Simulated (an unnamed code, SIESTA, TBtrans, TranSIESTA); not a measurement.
# Pb(111) with the stacking steps - - -: electron transport, part 3 of 4

Aim: how much does the transmission of Pb(111) with the stacking steps - - - hang on the level of theory? The current runs along the third cell vector; the first and last atoms are layers of the leads.

SIESTA 5.4.2, TranSIESTA 5.4.2, TBtrans 5.4.2 and the unnamed code; PBE, numerical atomic orbitals (DZP), PseudoDojo norm-conserving files converted to PSML; other levels are named step by step (the session's first sound run).

So far, transmission at the Fermi level: step 4 (T(E) at 0 V, case PBE, DZP) 1.10; step 5 (unnamed code, PBE, case plane waves) 1.14. Also open channels of the lead: step 4 1.23.

## (6) The junction at zero bias, case basis SZP

This step: PBE, numerical atomic orbitals (SZP), PseudoDojo norm-conserving files converted to PSML; open system by non-equilibrium Green functions (TranSIESTA 5.4.2).

Changed here: basis SZP. A smaller basis is cheaper as a rule and a larger one more complete; the conductance shows what that is worth. The electrode was run again at this level first.

Contents of DEV.fdf:

```
SystemLabel DEV
NumberOfAtoms 15
NumberOfSpecies 1
%block ChemicalSpeciesLabel
  1 82 Pb
%endblock ChemicalSpeciesLabel
LatticeConstant 1.0 Ang
%block LatticeVectors
  3.556747 0.000000 0.000000
  1.778374 3.080233 0.000000
  0.000000 0.000000 43.561078
%endblock LatticeVectors
AtomicCoordinatesFormat Ang
%block AtomicCoordinatesAndAtomicSpecies
  0.000000 0.000000 1.452036 1
  1.778374 1.026744 4.356108 1
  3.556747 2.053489 7.260180 1
  0.000000 0.000000 10.164251 1
  1.778374 1.026744 13.068323 1
  3.556747 2.053489 15.972395 1
  1.778374 1.026744 18.876467 1
  0.000000 0.000000 21.780539 1
  3.556747 2.053489 24.684611 1
  0.000000 0.000000 27.588683 1
  1.778374 1.026744 30.492754 1
  3.556747 2.053489 33.396826 1
  0.000000 0.000000 36.300898 1
  1.778374 1.026744 39.204970 1
  3.556747 2.053489 42.109042 1
%endblock AtomicCoordinatesAndAtomicSpecies
XC.Functional GGA
XC.Authors PBE
PAO.BasisSize SZP
PAO.EnergyShift 0.01 Ry
PAO.SplitNorm 0.15
Mesh.Cutoff 250 Ry
ElectronicTemperature 300 K
Spin non-polarized
MaxSCFIterations 200
SCF.MustConverge true
SCF.DM.Tolerance 0.002
SCF.H.Tolerance 0.03 eV
TS.SCF.DM.Tolerance 0.0001
TS.SCF.H.Tolerance 2.205e-04 Ry
SCF.Mixer.Method Pulay
SCF.Mixer.Weight 0.05
SCF.Mixer.History 10
WriteMullikenPop 1
%block kgrid.MonkhorstPack
  8 0 0 0.0
  0 8 0 0.0
  0 0 2 0.0
%endblock kgrid.MonkhorstPack
%block TS.Elecs
  Left
  Right
%endblock TS.Elecs
%block TS.Elec.Left
  HS ELEC.TSHS
  DM-init bulk
  chemical-potential Left
  semi-inf-direction -A3
  electrode-position 1
  bulk true
  Eta 0.0001 eV
  Out-of-core true
  tbt.Out-of-core false
%endblock TS.Elec.Left
%block TS.Elec.Right
  HS ELEC.TSHS
  DM-init bulk
  chemical-potential Right
  semi-inf-direction +A3
  electrode-position end -1
  bulk true
  Eta 0.0001 eV
  Out-of-core true
  tbt.Out-of-core false
%endblock TS.Elec.Right
%block TS.ChemPots
  Left
  Right
%endblock TS.ChemPots
%block TS.ChemPot.Left
  mu V/2
  contour.eq
    begin
      C-Left
      T-Left
    end
%endblock TS.ChemPot.Left
%block TS.Contour.C-Left
  part circle
  from -40.0 eV + V/2 to -10 kT + V/2
  points 25
  method g-legendre
%endblock TS.Contour.C-Left
%block TS.Contour.T-Left
  part tail
  from prev to inf
  points 10
  method g-fermi
%endblock TS.Contour.T-Left
%block TS.ChemPot.Right
  mu -V/2
  contour.eq
    begin
      C-Right
      T-Right
    end
%endblock TS.ChemPot.Right
%block TS.Contour.C-Right
  part circle
  from -40.0 eV - V/2 to -10 kT - V/2
  points 25
  method g-legendre
%endblock TS.Contour.C-Right
%block TS.Contour.T-Right
  part tail
  from prev to inf
  points 10
  method g-fermi
%endblock TS.Contour.T-Right
TS.Elecs.Neglect.Principal true
TS.Contours.Eq.Pole 2.5 eV
%block TS.Contours.nEq
  neq
%endblock TS.Contours.nEq
%block TS.Contour.nEq.neq
  part line
  from -|V|/2 - 5 kT to |V|/2 + 5 kT
  delta 0.02 eV
  method mid-rule
%endblock TS.Contour.nEq.neq
Diag.ParallelOverK true
SaveElectrostaticPotential true
DM.UseSaveDM true
SolutionMethod transiesta
TS.Voltage 0 eV
TS.SCF.dQ.Converge false
TS.Contours.nEq.Eta 0.005 eV
```

Command:

```console
> OMP_NUM_THREADS=1 mpirun -n 4 siesta DEV.fdf > szp.scf0.out
```

Output:

```text
[...]
initatomlists: Number of atoms, orbitals, and projectors:     15   210   270
siesta: k-grid: Number of k-points = 77
ts: Voltage                                         =    0.0000 Volts
Attempting to read DM, EDM from TSDE file... Failed...
Attempting to read DM from file... Failed...
InitMesh: MESH = 30 x 30 x 432 = 388800
[...]
iscf     Eharris(eV)        E_KS(eV)     FreeEng(eV)     dDmax    Ef(eV) dHmax(eV)
[...]
ts-scf:   10   -31985.160595   -31985.196812   -31985.196812  0.000517 -3.607185  0.117061
[...]
ts-scf:   12   -31985.168934   -31985.224403   -31985.224403  0.000731 -3.607185  0.010138
ts-q:   125.578    41.575     0.426    41.575     0.425  0.393E-02
ts-scf:   13   -31985.218969   -31985.221746   -31985.221746  0.000036 -3.607185  0.002863
[...]
SCF Convergence by DM+H criterion
max |DM_out - DM_in|         :     0.0000355780
max |H_out - H_in|      (eV) :     0.0028633911
     Q(TS) - Q(dev)          :     0.0039318499
SCF cycle converged after 13 iterations
Total charge                  [Q]  :    210.00393
Excess charge                [dQ]  :  3.93185E-03
siesta:         Total =  -28714.692288
siesta:         Fermi =      -3.607185
Job completed
```

Hardware: 4 MPI ranks of Arm Neoverse V2, shared host.

The open region is not held to a fixed charge; it ends 0.0039 electron over neutrality, which is small.

## (7) T(E) at 0 V, case basis SZP

This step: PBE, numerical atomic orbitals (SZP), PseudoDojo norm-conserving files converted to PSML; open system by non-equilibrium Green functions (TBtrans 5.4.2).

Contents of TBT.fdf:

```
TS.Voltage 0 eV
%block TBT.k
  14 0 0 0.0
  0 14 0 0.0
  0 0 1 0.0
%endblock TBT.k
%block TBT.Contour.line
  from -1.02 eV to 1.02 eV
  delta 0.04 eV
  method mid-rule
%endblock TBT.Contour.line
TBT.T.Bulk true
TBT.DOS.Gf true
TBT.T.Eig 0
TBT.Elecs.Eta 0.0001 eV
%include DEV.fdf
```

Command:

```console
> OMP_NUM_THREADS=1 mpirun -n 4 tbtrans TBT.fdf > szp.tbt0.out
```

Output:

```text
[set-up: chosen lines alone; mixer, timer, moment and ruler lines and repeats of a warning are left out throughout]
                           *  WELCOME TO TBtrans  *
reinit: Reading from file TBT.fdf
reinit: System Label: DEV
tbt: Number of transport k-points = 100
tbt: Electronic temperature (reference)             =  300.0000 K
tbt: No applied bias
tbt:           >> Electrodes <<
tbt: >> Left
tbt:   Chemical shift                               =    0.000000 eV
tbt:   Electronic temperature                       =  300.000000 K
[...]
tbt:   Electronic temperature                       =  300.000000 K
tbt:   Electrode self-energy imaginary Eta          =  0.1000E-03 eV
ts:              >> TBtrans contour <<
 Left principal cell is perfect!
 Right principal cell is perfect!
Region (9): [A]-device
  [ 4 -- 12 ]
  [ 1 -- 3 ]
  [ 4 -- 5 ]
  [ 13 -- 15 ]
  [ 11 -- 12 ]
Region (5): [TRI] device region
tbt: Estimated file size of DEV.TBT.nc: 4.151 MB
[...]
Currents (ensure entire Fermi function window):
Left -> Right, V [V] / I [A]:  0.00000     V /  0.00000     A
Left -> Right, V [V] / P [W]:  0.00000     V /  0.00000     W
```

One spin. Transmission against energy, zero at the Fermi level:

| energy (eV) | transmission |
| --- | --- |
| -1.000 | 0.960 |
| -0.840 | 0.977 |
| -0.680 | 1.08 |
| -0.560 | 1.15 |
| -0.520 | 1.13 |
| -0.400 | 1.09 |
| -0.240 | 1.02 |
| -0.080 | 1.11 |
| 0.000 | 1.10 |
| 0.040 | 1.14 |
| 0.080 | 1.13 |
| 0.240 | 1.09 |
| 0.400 | 1.18 |
| 0.480 | 1.19 |
| 0.520 | 1.19 |
| 0.680 | 1.06 |
| 0.800 | 1.15 |
| 0.840 | 1.09 |
| 1.000 | 1.22 |

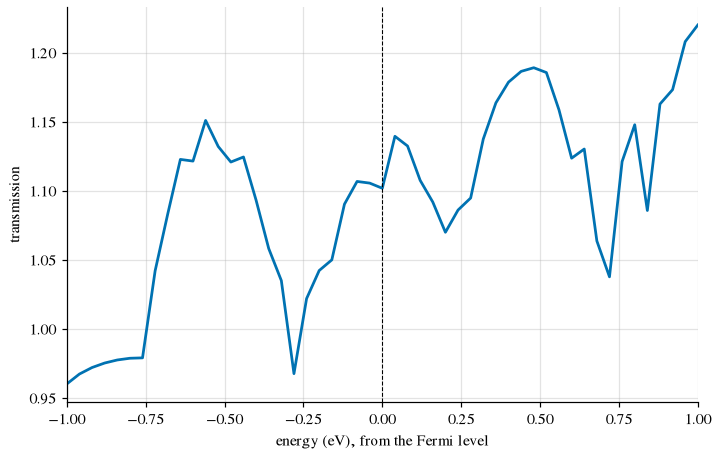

Transmission against energy.

The conductance is 1.11 G0, within 0.5 % of that of the case PBE, DZP. Per area that is a resistance of 0.00127 Ω µm², or 0.137 fΩ m² once the contact resistance of the lead's 1.248 channels (thermal mean) is taken off.

## (8) The junction at zero bias, case periodic cell

This step: PBE, numerical atomic orbitals (DZP), PseudoDojo norm-conserving files converted to PSML; periodic run of the junction (SIESTA 5.4.2).

Changed here: periodic cell. A periodic run needs no contour and no self-energies in its cycle; at zero bias it agrees with the open one where the leads screen well.

DEV.fdf: that of step 6 with these lines changed.

```diff
@@ -32,3 +32,3 @@
 XC.Authors PBE
-PAO.BasisSize SZP
+PAO.BasisSize DZP
 PAO.EnergyShift 0.01 Ry
@@ -40,6 +40,4 @@
 SCF.MustConverge true
-SCF.DM.Tolerance 0.002
-SCF.H.Tolerance 0.03 eV
-TS.SCF.DM.Tolerance 0.0001
-TS.SCF.H.Tolerance 2.205e-04 Ry
+SCF.DM.Tolerance 0.0001
+SCF.H.Tolerance 0.001 eV
 SCF.Mixer.Method Pulay
@@ -137,5 +135,3 @@
 DM.UseSaveDM true
-SolutionMethod transiesta
-TS.Voltage 0 eV
-TS.SCF.dQ.Converge false
-TS.Contours.nEq.Eta 0.005 eV
+SolutionMethod diagon
+TS.HS.Save true
```

Command:

```console
> OMP_NUM_THREADS=1 mpirun -n 4 siesta DEV.fdf > periodic.scf0.out
```

Output:

```text
[...]
initatomlists: Number of atoms, orbitals, and projectors:     15   270   270
siesta: k-grid: Number of k-points = 77
Attempting to read DM from file... Failed...
InitMesh: MESH = 30 x 30 x 432 = 388800
[...]
iscf     Eharris(eV)        E_KS(eV)     FreeEng(eV)     dDmax    Ef(eV) dHmax(eV)
[...]
scf:   12   -28715.913234   -28715.911935   -28715.926921  0.003434 -3.152719  0.007901
   scf:   13   -28715.911959   -28715.911949   -28715.926934  0.000287 -3.152485  0.002628
   scf:   14   -28715.911950   -28715.911949   -28715.926935  0.000041 -3.152900  0.002561
   scf:   15   -28715.911950   -28715.911950   -28715.926935  0.000062 -3.152956  0.000920
[...]
SCF Convergence by DM+H criterion
max |DM_out - DM_in|         :     0.0000619072
max |H_out - H_in|      (eV) :     0.0009198816
SCF cycle converged after 15 iterations
siesta:         Total =  -28715.911950
siesta:         Fermi =      -3.152956
Job completed
```

Counted from each run's Fermi level, the end layer's on-site energies lie 0.033 eV from those of the bulk electrode, a small step on average.

## (9) Transmission at zero bias, case periodic cell

This step: PBE, numerical atomic orbitals (DZP), PseudoDojo norm-conserving files converted to PSML; Hamiltonian of the periodic cell between leads' self-energies (TBtrans 5.4.2).

TBT.fdf: that of step 7 with these lines changed.

```diff
@@ -1,2 +1,3 @@
 TS.Voltage 0 eV
+TBT.HS DEV.TSHS
 %block TBT.k
```

Command:

```console
> OMP_NUM_THREADS=1 mpirun -n 4 tbtrans TBT.fdf > periodic.tbt0.out
```

Output:

```text
[set-up: chosen lines alone; mixer, timer, moment and ruler lines and repeats of a warning are left out throughout]
                           *  WELCOME TO TBtrans  *
reinit: Reading from file TBT.fdf
reinit: System Label: DEV
tbt: Number of transport k-points = 100
tbt: Electronic temperature (reference)             =  300.0000 K
tbt: No applied bias
tbt:           >> Electrodes <<
tbt: >> Left
tbt:   Chemical shift                               =    0.000000 eV
tbt:   Electronic temperature                       =  300.000000 K
[...]
tbt:   Electronic temperature                       =  300.000000 K
tbt:   Electrode self-energy imaginary Eta          =  0.1000E-03 eV
ts:              >> TBtrans contour <<
 Left principal cell is perfect!
 Right principal cell is perfect!
Region (9): [A]-device
  [ 4 -- 12 ]
  [ 1 -- 3 ]
  [ 4 -- 5 ]
  [ 13 -- 15 ]
  [ 11 -- 12 ]
Region (5): [TRI] device region
tbt: Estimated file size of DEV.TBT.nc: 5.319 MB
[...]
Currents (ensure entire Fermi function window):
Left -> Right, V [V] / I [A]:  0.00000     V /  0.00000     A
Left -> Right, V [V] / P [W]:  0.00000     V /  0.00000     W
```

One spin. The transmission by energy, zero at the Fermi level:

| energy (eV) | transmission |
| --- | --- |
| -1.000 | 0.963 |
| -0.880 | 0.976 |
| -0.760 | 0.976 |
| -0.640 | 1.09 |
| -0.560 | 1.12 |
| -0.520 | 1.11 |
| -0.400 | 1.06 |
| -0.280 | 0.961 |
| -0.160 | 1.05 |
| -0.040 | 1.10 |
| 0.000 | 1.09 |
| 0.040 | 1.14 |
| 0.160 | 1.09 |
| 0.280 | 1.10 |
| 0.400 | 1.17 |
| 0.480 | 1.18 |
| 0.520 | 1.17 |
| 0.640 | 1.11 |
| 0.760 | 1.11 |
| 0.800 | 1.16 |
| 0.880 | 1.15 |
| 1.000 | 1.22 |

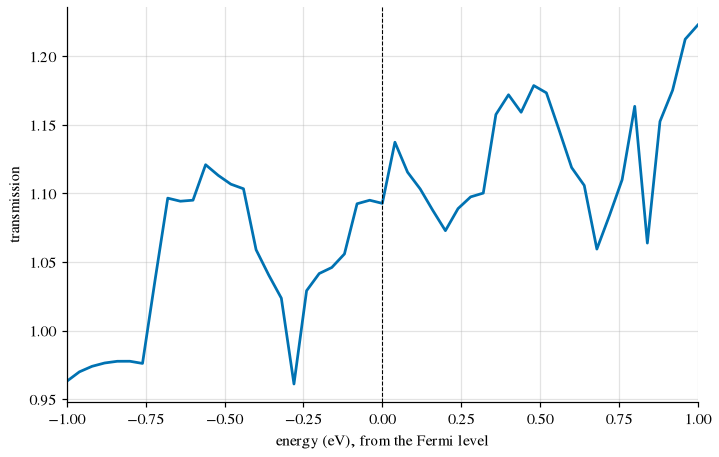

Transmission, plotted against energy.

The conductance is 1.10 G0, 0.57 % under that of the case PBE, DZP. Per area that is a resistance of 0.00128 Ω µm², or 0.147 fΩ m² once the contact resistance of the lead's 1.248 channels (thermal mean) is taken off.

## (10) Self-consistent junction, 0 V, case basis SZ

This step: PBE, numerical atomic orbitals (SZ), PseudoDojo norm-conserving files converted to PSML; open system by non-equilibrium Green functions (TranSIESTA 5.4.2).

Changed here: basis SZ. A smaller basis is cheaper as a rule and a larger one more complete; the conductance shows what that is worth. The electrode was run again at this level first.

DEV.fdf: that of step 8 with these lines changed.

```diff
@@ -32,3 +32,3 @@
 XC.Authors PBE
-PAO.BasisSize DZP
+PAO.BasisSize SZ
 PAO.EnergyShift 0.01 Ry
@@ -40,4 +40,6 @@
 SCF.MustConverge true
-SCF.DM.Tolerance 0.0001
-SCF.H.Tolerance 0.001 eV
+SCF.DM.Tolerance 0.002
+SCF.H.Tolerance 0.03 eV
+TS.SCF.DM.Tolerance 0.0001
+TS.SCF.H.Tolerance 2.205e-04 Ry
 SCF.Mixer.Method Pulay
@@ -135,3 +137,5 @@
 DM.UseSaveDM true
-SolutionMethod diagon
-TS.HS.Save true
+SolutionMethod transiesta
+TS.Voltage 0 eV
+TS.SCF.dQ.Converge false
+TS.Contours.nEq.Eta 0.005 eV
```

Command:

```console
> OMP_NUM_THREADS=1 mpirun -n 4 siesta DEV.fdf > sz.scf0.out
```

Output:

```text
[...]
initatomlists: Number of atoms, orbitals, and projectors:     15   135   270
siesta: k-grid: Number of k-points = 77
ts: Voltage                                         =    0.0000 Volts
Attempting to read DM, EDM from TSDE file... Failed...
Attempting to read DM from file... Failed...
InitMesh: MESH = 30 x 30 x 432 = 388800
[...]
iscf     Eharris(eV)        E_KS(eV)     FreeEng(eV)     dDmax    Ef(eV) dHmax(eV)
[...]
ts-scf:   10   -32047.597504   -32047.597101   -32047.597101  0.000037 -3.098331  0.003732
[...]
ts-scf:   12   -32047.595238   -32047.596855   -32047.596855  0.000062 -3.098331  0.005167
ts-q:   125.638    41.634     0.365    41.634     0.364  0.838E-03
ts-scf:   13   -32047.597584   -32047.597211   -32047.597211  0.000010 -3.098331  0.000219
[...]
SCF Convergence by DM+H criterion
max |DM_out - DM_in|         :     0.0000101929
max |H_out - H_in|      (eV) :     0.0002186287
     Q(TS) - Q(dev)          :     0.0008383354
SCF cycle converged after 13 iterations
Total charge                  [Q]  :    210.00084
Excess charge                [dQ]  :  8.38335E-04
siesta:         Total =  -28700.366114
siesta:         Fermi =      -3.098331
Job completed
```

The open region is not held to a fixed charge; it ends 8.4e-4 electron over neutrality, which is small.

## (11) Transmission at zero bias, case basis SZ

This step: PBE, numerical atomic orbitals (SZ), PseudoDojo norm-conserving files converted to PSML; open system by non-equilibrium Green functions (TBtrans 5.4.2).

TBT.fdf: that of step 9 with these lines changed.

```diff
@@ -1,3 +1,2 @@
 TS.Voltage 0 eV
-TBT.HS DEV.TSHS
 %block TBT.k
```

Command:

```console
> OMP_NUM_THREADS=1 mpirun -n 4 tbtrans TBT.fdf > sz.tbt0.out
```

Output:

```text
[set-up: chosen lines alone; mixer, timer, moment and ruler lines and repeats of a warning are left out throughout]
                           *  WELCOME TO TBtrans  *
reinit: Reading from file TBT.fdf
reinit: System Label: DEV
tbt: Number of transport k-points = 100
tbt: Electronic temperature (reference)             =  300.0000 K
tbt: No applied bias
tbt:           >> Electrodes <<
tbt: >> Left
tbt:   Chemical shift                               =    0.000000 eV
tbt:   Electronic temperature                       =  300.000000 K
[...]
tbt:   Electronic temperature                       =  300.000000 K
tbt:   Electrode self-energy imaginary Eta          =  0.1000E-03 eV
ts:              >> TBtrans contour <<
 Left principal cell is perfect!
 Right principal cell is perfect!
Region (9): [A]-device
  [ 4 -- 12 ]
  [ 1 -- 3 ]
  [ 4 -- 5 ]
  [ 13 -- 15 ]
  [ 11 -- 12 ]
Region (5): [TRI] device region
tbt: Estimated file size of DEV.TBT.nc: 2.692 MB
[...]
Currents (ensure entire Fermi function window):
Left -> Right, V [V] / I [A]:  0.00000     V /  0.00000     A
Left -> Right, V [V] / P [W]:  0.00000     V /  0.00000     W
```

One spin. Transmission against energy, zero at the Fermi level:

| energy (eV) | transmission |
| --- | --- |
| -1.000 | 0.972 |
| -0.880 | 0.982 |
| -0.760 | 1.07 |
| -0.640 | 1.24 |
| -0.520 | 1.15 |
| -0.400 | 1.07 |
| -0.280 | 1.04 |
| -0.160 | 1.06 |
| -0.040 | 1.11 |
| 0.000 | 1.15 |
| 0.040 | 1.15 |
| 0.160 | 1.09 |
| 0.280 | 1.10 |
| 0.400 | 1.14 |
| 0.520 | 1.17 |
| 0.640 | 1.13 |
| 0.760 | 1.04 |
| 0.800 | 1.09 |
| 0.880 | 1.08 |
| 0.920 | 1.09 |
| 1.000 | 1.11 |

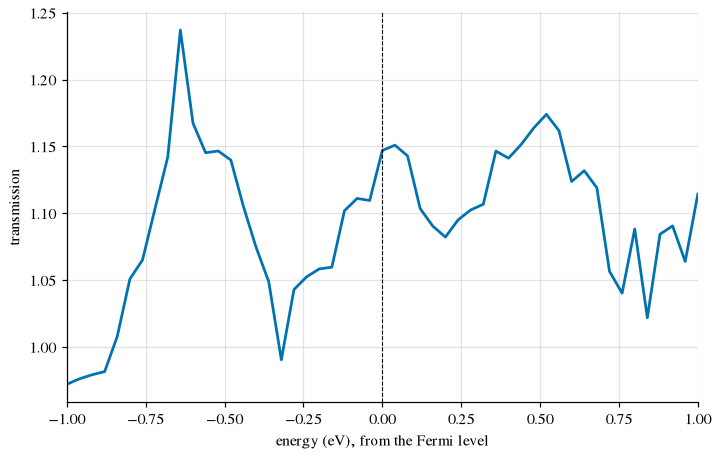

Transmission against energy.

The conductance is 1.13 G0, 2.1 % over that of the case PBE, DZP. Per area that is a resistance of 0.00125 Ω µm², or 0.133 fΩ m² once the contact resistance of the lead's 1.270 channels (thermal mean) is taken off.

## (12) Self-consistent junction, 0 V, case functional LDA

This step: LDA, numerical atomic orbitals (DZP), PseudoDojo norm-conserving files converted to PSML; open system by non-equilibrium Green functions (TranSIESTA 5.4.2).

Changed here: functional LDA. The functional moves the levels of the channel against the Fermi level. The electrode was run again at this level first.

DEV.fdf: that of step 10 with these lines changed.

```diff
@@ -30,5 +30,5 @@
 %endblock AtomicCoordinatesAndAtomicSpecies
-XC.Functional GGA
-XC.Authors PBE
-PAO.BasisSize SZ
+XC.Functional LDA
+XC.Authors PW92
+PAO.BasisSize DZP
 PAO.EnergyShift 0.01 Ry
```

Command:

```console
> OMP_NUM_THREADS=1 mpirun -n 4 siesta DEV.fdf > lda.scf0.out
```

Output:

```text
[...]
initatomlists: Number of atoms, orbitals, and projectors:     15   270   270
siesta: k-grid: Number of k-points = 77
ts: Voltage                                         =    0.0000 Volts
Attempting to read DM, EDM from TSDE file... Failed...
Attempting to read DM from file... Failed...
InitMesh: MESH = 30 x 30 x 432 = 388800
[...]
iscf     Eharris(eV)        E_KS(eV)     FreeEng(eV)     dDmax    Ef(eV) dHmax(eV)
[...]
ts-scf:   46   -31944.344994   -31944.341562   -31944.341562  0.000171 -3.908827  0.012652
[...]
ts-scf:   48   -31944.340732   -31944.340764   -31944.340764  0.000118 -3.908827  0.001324
ts-q:   125.454    41.451     0.551    41.451     0.548  0.428E-02
ts-scf:   49   -31944.339937   -31944.340346   -31944.340346  0.000040 -3.908827  0.000647
[...]
SCF Convergence by DM+H criterion
max |DM_out - DM_in|         :     0.0000404167
max |H_out - H_in|      (eV) :     0.0006473238
     Q(TS) - Q(dev)          :     0.0042809228
SCF cycle converged after 49 iterations
Total charge                  [Q]  :    210.00428
Excess charge                [dQ]  :  4.28092E-03
siesta:         Total =  -28666.039649
siesta:         Fermi =      -3.908827
Job completed
```

The open region is not held to a fixed charge; it ends 0.0043 electron over neutrality, which is small.

(Part 3 of 4 ends here.)

[Logs are printed without paths, hosts, clocks, repeated set-up lines and the standing remarks that a program may print on its own settings, such as how far it seeks lower states.]

[Hosts, paths, dates, database ids (printed as entryN), source tags and the programs' standing remarks are cut or masked in the printed files.]

[The hand estimate by Mott's formula is printed only where it lies within 25 % of the full integral.]
